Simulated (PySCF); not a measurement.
# Si₃H₇F: core binding energies at several levels of theory, part 2 of 4

PySCF 2.14.0. Atoms count from 0.

## Step 5: Core holes by ΔSCF: PBE0, X2C

Job settings and geometry (Å):

```
{"job": {"kind": "xps", "xc": "PBE0"}, "charge": 0, "multiplicity": 1}
F      1.569622    -1.598063    -0.870062
Si     1.842723    -0.465726     0.276744
Si     0.039114     1.029462     0.192454
Si    -1.852246    -0.230247    -0.389900
H      3.166920     0.160977    -0.005852
H      1.892830    -1.159240     1.597875
H      0.284699     2.110168    -0.813470
H     -0.138400     1.661318     1.538780
H     -1.951796    -1.410501     0.521873
H     -1.714800    -0.709323    -1.797711
H     -3.098983     0.585468    -0.266357
```

Level: delta-SCF UKS PBE0, pcX-2 on the ionised atom, pcseg-1 elsewhere, spin-free X2C.

Standard output:

```text
ground state, core basis on atom 0 (F), 134 functions
  cycle   1  E = -973.80104727  |g| = 5.50e-01
  cycle   2  E = -973.71412232  |g| = 9.56e-01
  cycle   3  E = -973.85068162  |g| = 2.48e-02
  cycle   4  E = -973.85081394  |g| = 1.23e-02
  cycle   5  E = -973.85085802  |g| = 1.47e-03
  cycle   6  E = -973.85085863  |g| = 3.42e-04
  E(ground) = -973.85139810 Eh
hole in F 1s of atom 0
  cycle   1  E = -947.53970604  |g| = 2.60e+00
  cycle   2  E = -947.69408610  |g| = 1.97e+00
  cycle   3  E = -948.43935846  |g| = 2.07e-01
  cycle   4  E = -948.44941955  |g| = 3.55e-02
  cycle   5  E = -948.45036927  |g| = 8.28e-03
  cycle   6  E = -948.45042566  |g| = 1.17e-03
  cycle   7  E = -948.45042516  |g| = 3.71e-04
  E(ion) = -948.45164086 Eh   <S^2> = 0.7550   hole on atom = 1.000   binding energy = 691.163 eV
ground state, core basis on atom 1 (Si), 145 functions
  cycle   1  E = -973.87053606  |g| = 2.22e-01
  cycle   2  E = -973.86958399  |g| = 1.13e-01
  cycle   3  E = -973.87019531  |g| = 9.15e-02
  cycle   4  E = -973.87153425  |g| = 5.67e-03
  cycle   5  E = -973.87153758  |g| = 5.21e-04
  cycle   6  E = -973.87153753  |g| = 6.72e-05
  E(ground) = -973.87117298 Eh
hole in Si 1s of atom 1
  cycle   1  E = -904.97405444  |g| = 4.38e+00
  cycle   2  E = -905.11797993  |g| = 2.01e+00
  cycle   3  E = -905.74615693  |g| = 6.99e-01
  cycle   4  E = -906.02068977  |g| = 2.75e-01
  cycle   5  E = -906.04656535  |g| = 1.33e-01
  cycle   6  E = -906.05326278  |g| = 1.18e-02
  cycle   7  E = -906.05335164  |g| = 3.17e-03
  cycle   8  E = -906.05335963  |g| = 4.38e-04
  E(ion) = -906.05302450 Eh   <S^2> = 0.7519   hole on atom = 1.000   binding energy = 1845.426 eV
hole in Si 2p of atom 1
  cycle   1  E = -969.58687079  |g| = 1.22e+00
  cycle   2  E = -969.51597137  |g| = 1.01e+00
  cycle   3  E = -969.87968649  |g| = 2.46e-01
  cycle   4  E = -969.91140849  |g| = 1.03e-01
  cycle   5  E = -969.91426563  |g| = 4.05e-02
  cycle   6  E = -969.91508484  |g| = 3.67e-03
  cycle   7  E = -969.91509417  |g| = 9.01e-04
  cycle   8  E = -969.91509508  |g| = 3.20e-04
  E(ion) = -969.91476535 Eh   <S^2> = 0.7522   hole on atom = 1.002   binding energy = 107.659 eV
  2p3/2 = 107.398 eV   2p1/2 = 108.017 eV
ground state, core basis on atom 2 (Si), 145 functions
  cycle   1  E = -973.86202056  |g| = 2.07e-01
  cycle   2  E = -973.86205400  |g| = 2.35e-02
  cycle   3  E = -973.86201556  |g| = 2.60e-02
  cycle   4  E = -973.86212663  |g| = 4.73e-03
  cycle   5  E = -973.86213025  |g| = 4.63e-04
  E(ground) = -973.86160006 Eh
hole in Si 1s of atom 2
  cycle   1  E = -905.00108351  |g| = 4.39e+00
  cycle   2  E = -905.41380510  |g| = 1.90e+00
  cycle   3  E = -905.94016870  |g| = 5.22e-01
  cycle   4  E = -906.07718618  |g| = 2.01e-01
  cycle   5  E = -906.09724788  |g| = 7.62e-02
  cycle   6  E = -906.09922403  |g| = 7.90e-03
  cycle   7  E = -906.09925550  |g| = 1.26e-03
  cycle   8  E = -906.09925655  |g| = 3.55e-04
  E(ion) = -906.09870404 Eh   <S^2> = 0.7520   hole on atom = 1.000   binding energy = 1843.922 eV
hole in Si 2p of atom 2
  cycle   1  E = -969.61009818  |g| = 1.22e+00
  cycle   2  E = -969.63441886  |g| = 9.43e-01
  cycle   3  E = -969.94225684  |g| = 1.43e-01
  cycle   4  E = -969.95330451  |g| = 7.79e-02
  cycle   5  E = -969.95526499  |g| = 2.97e-02
  cycle   6  E = -969.95565464  |g| = 1.27e-03
  cycle   7  E = -969.95565563  |g| = 7.40e-04
  cycle   8  E = -969.95565676  |g| = 2.16e-04
  E(ion) = -969.95510926 Eh   <S^2> = 0.7537   hole on atom = 1.002   binding energy = 106.301 eV
  2p3/2 = 106.090 eV   2p1/2 = 106.705 eV
ground state, core basis on atom 3 (Si), 145 functions
  cycle   1  E = -973.86246084  |g| = 2.07e-01
  cycle   2  E = -973.86251329  |g| = 2.01e-02
  cycle   3  E = -973.86252534  |g| = 1.22e-02
  cycle   4  E = -973.86254612  |g| = 2.20e-03
  cycle   5  E = -973.86254761  |g| = 4.67e-04
  E(ground) = -973.86210339 Eh
hole in Si 1s of atom 3
  cycle   1  E = -905.00273262  |g| = 4.38e+00
  cycle   2  E = -905.47268380  |g| = 1.86e+00
  cycle   3  E = -905.97209851  |g| = 4.58e-01
  cycle   4  E = -906.07728507  |g| = 1.46e-01
  cycle   5  E = -906.09156307  |g| = 2.96e-02
  cycle   6  E = -906.09181624  |g| = 1.38e-02
  cycle   7  E = -906.09187988  |g| = 1.57e-03
  cycle   8  E = -906.09188120  |g| = 3.12e-04
  E(ion) = -906.09136928 Eh   <S^2> = 0.7520   hole on atom = 1.000   binding energy = 1844.136 eV
hole in Si 2p of atom 3
  cycle   1  E = -969.61220278  |g| = 1.22e+00
  cycle   2  E = -969.67444018  |g| = 8.96e-01
  cycle   3  E = -969.94043353  |g| = 1.11e-01
  cycle   4  E = -969.94879995  |g| = 4.30e-02
  cycle   5  E = -969.94990061  |g| = 1.78e-02
  cycle   6  E = -969.95000674  |g| = 2.34e-03
  cycle   7  E = -969.95000876  |g| = 6.75e-04
  cycle   8  E = -969.95001030  |g| = 2.44e-04
  E(ion) = -969.94948207 Eh   <S^2> = 0.7535   hole on atom = 1.002   binding energy = 106.468 eV
  2p3/2 = 106.253 eV   2p1/2 = 106.869 eV
```

Wall time 36 s (1 thread of Arm Neoverse V1, shared host); peak memory 0.59 GiB.

Binding energies by hole, beside the orbital energy of the ground state; the difference holds orbital relaxation and, for a density functional, its self-interaction error:

```csv
hole,stands for,environment,ΔSCF (eV; 2p as the shell's mean),−ε (eV),⟨S²⟩
F1s on F0,F0,fluorine bonded to Si,691.16,674.2,0.755
Si1s on Si1,Si1,"silicon bonded to F, Si, 2 H",1845.43,1807.8,0.752
Si2p on Si1,Si1,"silicon bonded to F, Si, 2 H",107.60,100.6,0.752
Si1s on Si2,Si2,"silicon bonded to 2 Si, 2 H",1843.92,1806.8,0.752
Si2p on Si2,Si2,"silicon bonded to 2 Si, 2 H",106.29,99.7,0.754
Si1s on Si3,Si3,"silicon bonded to Si, 3 H",1844.14,1806.7,0.752
Si2p on Si3,Si3,"silicon bonded to Si, 3 H",106.46,99.6,0.754
```

With the spin-orbit splitting: Si1 2p3/2 107.40, 2p1/2 108.02 eV; Si2 2p3/2 106.09, 2p1/2 106.71 eV; Si3 2p3/2 106.25, 2p1/2 106.87 eV. The table gives each 2p level as the mean over the whole 2p shell (two parts 2p3/2, one part 2p1/2), which differs a little from the single hole in the log.

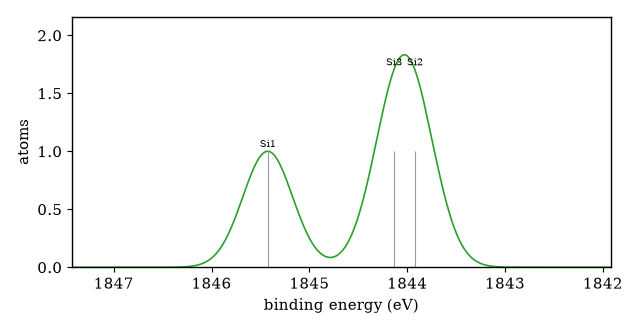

The Si1s photoelectron lines, weighted by the number of atoms. Lines are broadened to a width of 0.60 eV (Gaussian).

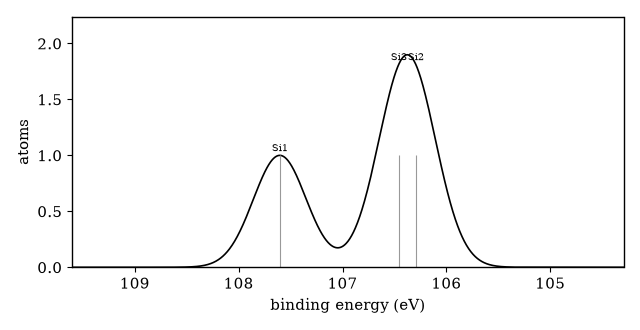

The Si2p photoelectron lines, weighted by the number of atoms. Lines are broadened to a width of 0.60 eV (Gaussian).

## Step 6: Core-electron binding energies: PBE, X2C

Same as in step 5 but for these lines:

```diff
@@ -1,2 +1,2 @@
-{"job": {"kind": "xps", "xc": "PBE0"}, "charge": 0, "multiplicity": 1}
+{"job": {"kind": "xps", "xc": "PBE"}, "charge": 0, "multiplicity": 1}
 F      1.569622    -1.598063    -0.870062
```

Level: delta-SCF UKS PBE, pcX-2 on the ionised atom, pcseg-1 elsewhere, spin-free X2C.

Standard output:

```text
ground state, core basis on atom 0 (F), 134 functions
  cycle   1  E = -973.70832182  |g| = 5.98e-01
  cycle   2  E = -973.42641169  |g| = 1.48e+00
  cycle   3  E = -973.76553758  |g| = 5.69e-02
  cycle   4  E = -973.76638654  |g| = 3.03e-02
  cycle   5  E = -973.76668632  |g| = 7.50e-03
  cycle   6  E = -973.76669949  |g| = 1.36e-03
  cycle   7  E = -973.76670058  |g| = 2.88e-04
  E(ground) = -973.76736919 Eh
hole in F 1s of atom 0
  cycle   1  E = -947.45918160  |g| = 2.62e+00
  cycle   2  E = -947.10682264  |g| = 2.38e+00
  cycle   3  E = -948.30468442  |g| = 3.77e-01
  cycle   4  E = -948.33389510  |g| = 2.11e-01
  cycle   5  E = -948.37387404  |g| = 3.16e-02
  cycle   6  E = -948.37468050  |g| = 7.48e-03
  cycle   7  E = -948.37473003  |g| = 1.90e-03
  cycle   8  E = -948.37473136  |g| = 4.66e-04
  E(ion) = -948.37632254 Eh   <S^2> = 0.7541   hole on atom = 1.000   binding energy = 690.926 eV
ground state, core basis on atom 1 (Si), 145 functions
  cycle   1  E = -973.78740145  |g| = 2.77e-01
  cycle   2  E = -973.78516944  |g| = 1.44e-01
  cycle   3  E = -973.78338822  |g| = 1.74e-01
  cycle   4  E = -973.78836352  |g| = 1.55e-02
  cycle   5  E = -973.78839983  |g| = 2.35e-03
  cycle   6  E = -973.78840195  |g| = 3.38e-04
  E(ground) = -973.78793542 Eh
hole in Si 1s of atom 1
  cycle   1  E = -904.92592185  |g| = 4.42e+00
  cycle   2  E = -902.83830663  |g| = 2.77e+00
  cycle   3  E = -889.58249189  |g| = 3.68e+00
  cycle   4  E = -905.47145639  |g| = 1.06e+00
  cycle   5  E = -905.73748988  |g| = 9.00e-01
  cycle   6  E = -906.00613023  |g| = 1.14e-01
  cycle   7  E = -906.01186832  |g| = 6.31e-02
  cycle   8  E = -906.01494657  |g| = 1.05e-02
  cycle   9  E = -906.01502152  |g| = 2.55e-03
  cycle  10  E = -906.01502612  |g| = 8.32e-04
  cycle  11  E = -906.01502726  |g| = 2.21e-04
  E(ion) = -906.01460720 Eh   <S^2> = 0.7514   hole on atom = 1.000   binding energy = 1844.206 eV
hole in Si 2p of atom 1
  cycle   1  E = -969.51413913  |g| = 1.23e+00
  cycle   2  E = -967.70077131  |g| = 1.76e+00
  cycle   3  E = -969.58890836  |g| = 5.22e-01
  cycle   4  E = -969.84066969  |g| = 9.12e-02
  cycle   5  E = -969.84241433  |g| = 8.28e-02
  cycle   6  E = -969.84537188  |g| = 3.75e-02
  cycle   7  E = -969.84587996  |g| = 5.49e-03
  cycle   8  E = -969.84590745  |g| = 1.66e-03
  cycle   9  E = -969.84590813  |g| = 5.30e-04
  cycle  10  E = -969.84590892  |g| = 8.12e-05
  E(ion) = -969.84549494 Eh   <S^2> = 0.7515   hole on atom = 1.002   binding energy = 107.279 eV
  2p3/2 = 107.004 eV   2p1/2 = 107.632 eV
ground state, core basis on atom 2 (Si), 145 functions
  cycle   1  E = -973.77902914  |g| = 2.65e-01
  cycle   2  E = -973.77894701  |g| = 4.50e-02
  cycle   3  E = -973.77845336  |g| = 6.63e-02
  cycle   4  E = -973.77924669  |g| = 1.33e-02
  cycle   5  E = -973.77927317  |g| = 2.23e-03
  cycle   6  E = -973.77927632  |g| = 1.75e-04
  E(ground) = -973.77855345 Eh
hole in Si 1s of atom 2
  cycle   1  E = -904.95122983  |g| = 4.42e+00
  cycle   2  E = -904.72706352  |g| = 2.39e+00
  cycle   3  E = -905.42012242  |g| = 9.50e-01
  cycle   4  E = -905.93815641  |g| = 4.77e-01
  cycle   5  E = -906.03110781  |g| = 2.64e-01
  cycle   6  E = -906.05761817  |g| = 3.00e-02
  cycle   7  E = -906.05798432  |g| = 5.71e-03
  cycle   8  E = -906.05800536  |g| = 1.82e-03
  cycle   9  E = -906.05800760  |g| = 3.43e-04
  E(ion) = -906.05727446 Eh   <S^2> = 0.7515   hole on atom = 1.000   binding energy = 1842.790 eV
hole in Si 2p of atom 2
  cycle   1  E = -969.53634116  |g| = 1.23e+00
  cycle   2  E = -969.17522756  |g| = 1.30e+00
  cycle   3  E = -969.82260213  |g| = 3.00e-01
  cycle   4  E = -969.87284285  |g| = 1.79e-01
  cycle   5  E = -969.88118230  |g| = 8.51e-02
  cycle   6  E = -969.88480330  |g| = 3.21e-03
  cycle   7  E = -969.88480959  |g| = 1.86e-03
  cycle   8  E = -969.88481151  |g| = 2.92e-04
  E(ion) = -969.88407932 Eh   <S^2> = 0.7522   hole on atom = 1.002   binding energy = 105.974 eV
  2p3/2 = 105.759 eV   2p1/2 = 106.382 eV
ground state, core basis on atom 3 (Si), 145 functions
  cycle   1  E = -973.77985462  |g| = 2.66e-01
  cycle   2  E = -973.77988816  |g| = 3.55e-02
  cycle   3  E = -973.77986029  |g| = 2.81e-02
  cycle   4  E = -973.78000868  |g| = 6.23e-03
  cycle   5  E = -973.78002034  |g| = 1.82e-03
  cycle   6  E = -973.78002060  |g| = 1.93e-04
  E(ground) = -973.77940711 Eh
hole in Si 1s of atom 3
  cycle   1  E = -904.95251127  |g| = 4.42e+00
  cycle   2  E = -904.66307095  |g| = 2.39e+00
  cycle   3  E = -905.40750921  |g| = 9.06e-01
  cycle   4  E = -905.94903614  |g| = 3.69e-01
  cycle   5  E = -906.04562119  |g| = 1.09e-01
  cycle   6  E = -906.04827511  |g| = 8.04e-02
  cycle   7  E = -906.05032667  |g| = 1.23e-02
  cycle   8  E = -906.05042782  |g| = 2.02e-03
  cycle   9  E = -906.05042863  |g| = 6.84e-04
  cycle  10  E = -906.05043009  |g| = 9.42e-05
  E(ion) = -906.04973248 Eh   <S^2> = 0.7515   hole on atom = 1.000   binding energy = 1843.018 eV
hole in Si 2p of atom 3
  cycle   1  E = -969.53797612  |g| = 1.23e+00
  cycle   2  E = -969.20732174  |g| = 1.26e+00
  cycle   3  E = -969.82273176  |g| = 2.52e-01
  cycle   4  E = -969.87152355  |g| = 1.00e-01
  cycle   5  E = -969.87762520  |g| = 5.73e-02
  cycle   6  E = -969.87877100  |g| = 8.21e-03
  cycle   7  E = -969.87880550  |g| = 1.64e-03
  cycle   8  E = -969.87880646  |g| = 5.62e-04
  cycle   9  E = -969.87880766  |g| = 1.04e-04
  E(ion) = -969.87808737 Eh   <S^2> = 0.7521   hole on atom = 1.002   binding energy = 106.160 eV
  2p3/2 = 105.941 eV   2p1/2 = 106.564 eV
```

It took 19 s on 1 thread of Arm Neoverse V1, shared host; peak memory 0.53 GiB.

Binding energies by hole, beside the orbital energy of the ground state; the difference holds orbital relaxation and, for a density functional, its self-interaction error:

| hole | stands for | environment | ΔSCF (eV; 2p as the shell's mean) | −ε (eV) | ⟨S²⟩ |
| --- | --- | --- | --- | --- | --- |
| F1s on F0 | F0 | fluorine bonded to Si | 690.93 | 660.2 | 0.754 |
| Si1s on Si1 | Si1 | silicon bonded to F, Si, 2 H | 1844.21 | 1784.5 | 0.751 |
| Si2p on Si1 | Si1 | silicon bonded to F, Si, 2 H | 107.21 | 95.0 | 0.752 |
| Si1s on Si2 | Si2 | silicon bonded to 2 Si, 2 H | 1842.79 | 1783.6 | 0.752 |
| Si2p on Si2 | Si2 | silicon bonded to 2 Si, 2 H | 105.97 | 94.2 | 0.752 |
| Si1s on Si3 | Si3 | silicon bonded to Si, 3 H | 1843.02 | 1783.6 | 0.752 |
| Si2p on Si3 | Si3 | silicon bonded to Si, 3 H | 106.15 | 94.2 | 0.752 |

With the spin-orbit splitting: Si1 2p3/2 107.00, 2p1/2 107.63 eV; Si2 2p3/2 105.76, 2p1/2 106.38 eV; Si3 2p3/2 105.94, 2p1/2 106.56 eV. The table gives each 2p level as the mean over the whole 2p shell (two parts 2p3/2, one part 2p1/2), which differs a little from the single hole in the log.

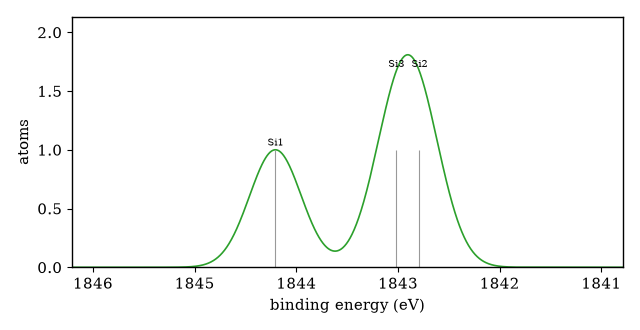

The Si1s photoelectron lines, weighted by the number of atoms. Lines are broadened to a width of 0.60 eV (Gaussian).

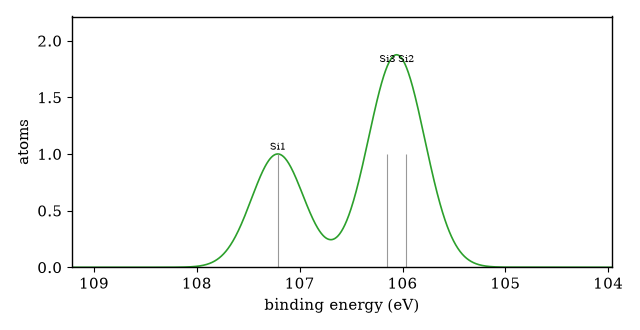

The Si2p photoelectron lines, weighted by the number of atoms. Lines are broadened to a width of 0.60 eV (Gaussian).

[end of part 2 of 4]
